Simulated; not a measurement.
# Calculations on B₂H₄S

Part 1: Relaxation

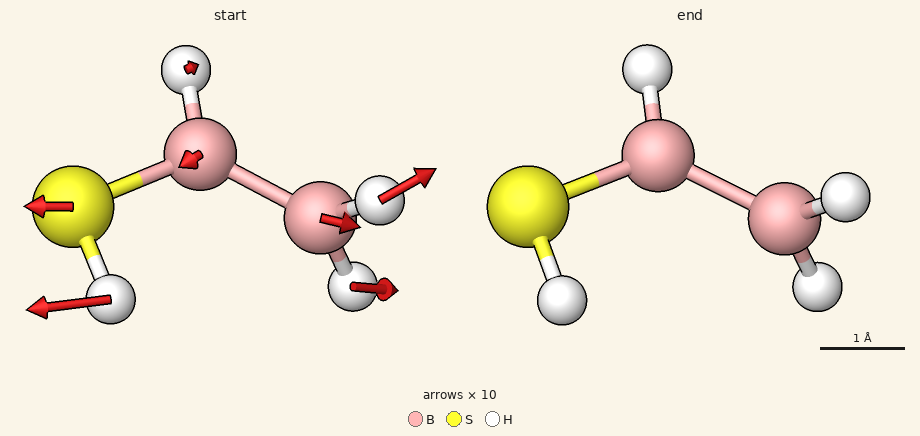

The structure of B₂H₄S before (left) and after (right) a relaxation, at one scale. The red arrows give the displacements, 10 times their true length.

Style: ball-and-stick. Shown at a tilt.

The run was meant to prepare an end point of a later path (torsion) calculation, from a guessed geometry; whether the relaxed structure still is that end point isn't judged here.

Theory: RHF/def2-SVP. Settings: no spin polarisation; force threshold 0.015 eV/Å; at most 40 steps.

**Summarise the run.**

After 6 accepted moves (7 points after the start) the energy has fallen by 2.04 kcal/mol. Largest force component: 0.68 eV/Å at the start, 0.0058 eV/Å at the end. The line search rejected the trial step at point 4 of the run, counted from 0. The atom that moves furthest after the best rigid fit is an H atom (0.11 Å). By element the largest moves are H 0.11 Å, S 0.06 Å, B 0.05 Å. Among the contacts that change: B–B 1.630 → 1.693 Å, B–H 1.174 → 1.202 Å, B–S 1.776 → 1.797 Å. Bond angles that change, for instance: B–B–H 125.7° → 121.9°, B–B–S 122.6° → 125.2°, H–B–H 114.9° → 117.1°.

Part 2: Relaxation

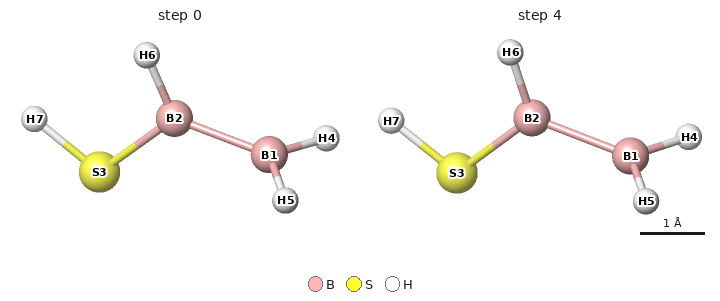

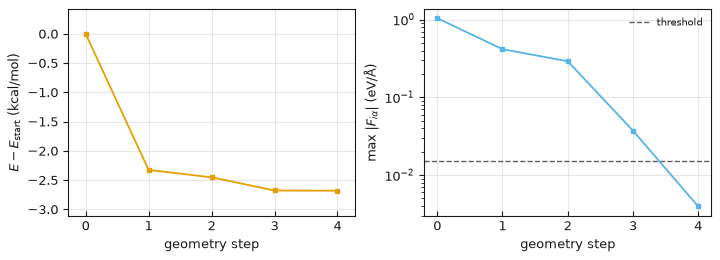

First and last geometry of a relaxation of B2H4S, with the history of the run. Style: ball-and-stick. Shown at a tilt.

The run was meant to prepare an end point of a later path (torsion) calculation, from a guessed geometry; whether the relaxed structure still is that end point isn't judged here.

All numbers below come from RHF/def2-SVP. (no spin polarisation; force threshold 0.015 eV/Å; at most 40 steps)

Q: Did the run converge, and what did it change?

A: It converged. The largest move after the best rigid fit is that of H6, 0.089 Å. Largest moves by element: H 0.089 Å, S 0.052 Å, B 0.041 Å. Among the contacts that change: B1–B2 1.630 → 1.697 Å, B1–H4 1.174 → 1.202 Å, B2–H6 1.175 → 1.200 Å, B2–S3 1.776 → 1.798 Å. Among the angles between lasting bonds that change: S3–B2–H6 111.7° → 118.0°, B1–B2–H6 125.7° → 120.3°, H4–B1–H5 114.9° → 117.0°. The energy falls by 2.68 kcal/mol in 4 geometry steps. Largest force component: 1 eV/Å at the start, 0.004 eV/Å at the end. Cost: 2.7 s on 1 thread of Intel(R) Xeon(R) 6975P-C (Granite Rapids), with other jobs on the host, peak memory 0.12 GiB.

Part 3: Path

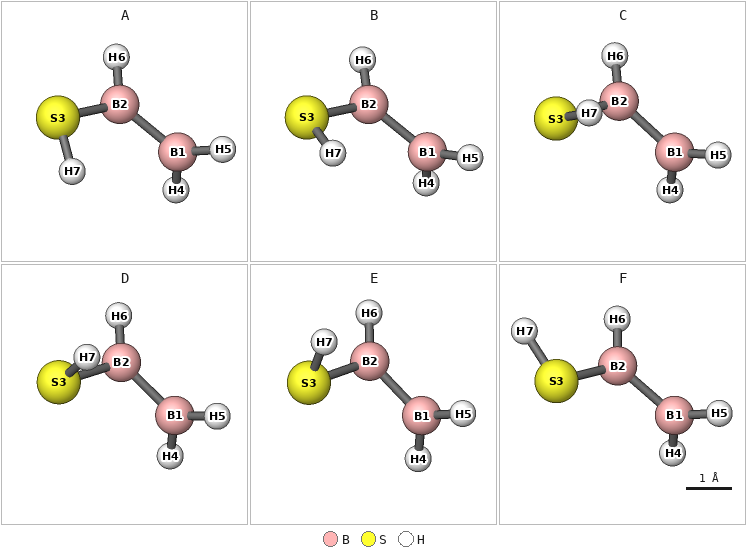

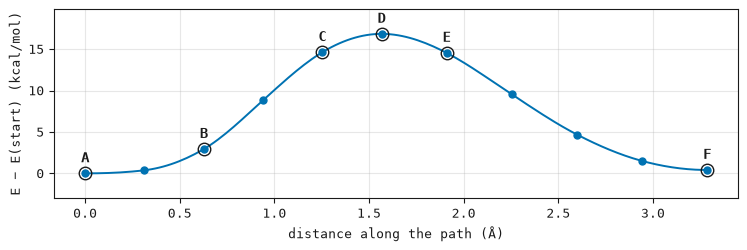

A nudged-elastic-band calculation for B2H4S. Images are numbered from 0 (start) to 10 (end). Frames A to F are images 0, 2, 4, 5, 6, 10. A ball-and-stick model, seen at a tilt.

These are results of RHF/def2-SVP, not measurements. Set-up: 9 movable images; climbing image; force threshold 0.03 eV/Å; iteration limit 60; starting path through a guess of the saddle point.

Question: Read off the barrier and say what moves.

Answer: The energy climbs by 16.8 kcal/mol to image 5 and then falls by 16.4 kcal/mol, so the end point sits at +0.4 kcal/mol. The motion is a rotation about the B2–S3 bond by about 180°. No bond forms or breaks between the ends. Among the angles between lasting bonds that change up to the highest image: B1–B2–S3 125.2° → 113.8°, B2–S3–H7 101.2° → 93.1°. The band is converged. At the top, the vibrational analysis gives one imaginary mode (543i cm⁻¹), as a transition state must have.

Cost: 45 s on 1 thread of Intel(R) Xeon(R) 6975P-C (Granite Rapids), on a shared host, peak memory 0.13 GiB.
